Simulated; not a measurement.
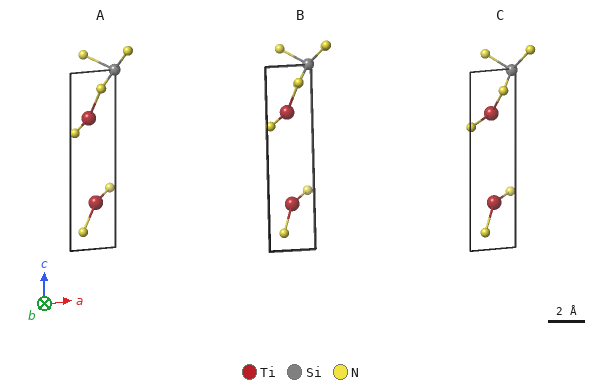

3 geometries from one relaxation of a crystal of Ti2SiN4 (built on the Bi2PbSe4-166 type type), in shuffled order. The picture is a ball-and-stick view of the cell of the calculation, reduced to other axes, seen along the b axis. Lengths and directions refer to the drawn axes.

Case: shaken.

Theory: DFT, PBEsol, plane waves, PAW. (plane-wave cutoff 420 eV; k-point mesh 8 × 8 × 8; occupations fermi dirac; smearing width 0.05 eV; no spin polarisation; cell and atoms relaxed; force threshold 0.01 eV/Å; at most 120 steps)

Q: Put them in the order of the run, from the start to the converged end.

A: C, B, A. They are steps 0, 2, 13, at +528 meV per atom, +50.7 meV per atom relative to the last. The largest move relative to the cell is that of an N atom, 0.39 Å along [3 1 −1]. By element the largest moves are N 0.39 Å, Ti 0.34 Å, Si 0.19 Å. The volume changes by −1.4 %, with a 2.930 → 2.935 Å (+0.2 %), b 2.933 → 2.935 Å (+0.1 %), c 10.207 → 10.141 Å (−0.7 %), α 82.6° → 82.2°, β 82.0° → 81.9°, γ 61.0° → 60.0°. Among the contacts that change: N–Ti 2.285 → 1.865 Å, N–Ti 1.987 → 2.336 Å, N–Si 2.313 → 1.968 Å, N–Si 2.292 → 1.968 Å. Among the angles between lasting bonds that change: Ti–N–Ti 125.1° → 103.8°, N–Si–N 162.2° → 180.0°, N–Si–N 101.2° → 83.6°. Within 0.06 Å the space group is P1 at the start and C2/m at the end; at a tighter tolerance it can be lower. Over 11 accepted moves (13 points after the start) the energy falls by 528 meV per atom. The largest force component goes from 7 to 0.0011 eV/Å. Pressure: 30.10 GPa at the start and −0.01 GPa at the end. The SCF was repeated twice at an unchanged geometry on a basis and grid sized afresh for the cell, which shifted the energy by 0.4 meV per atom at most.

The PBEsol relaxation behind this (7 atoms in its input) needed 7.5 min (wall time) on 4 threads of AMD EPYC (Zen 3), with a peak memory of 0.79 GiB. Command: `dft run input.yaml --threads 4 --pin off --max-ram 4608MiB --backend cpu --events-out ev --progress --plain --runs-dir out`. The host was shared with other jobs. The program was a development build.
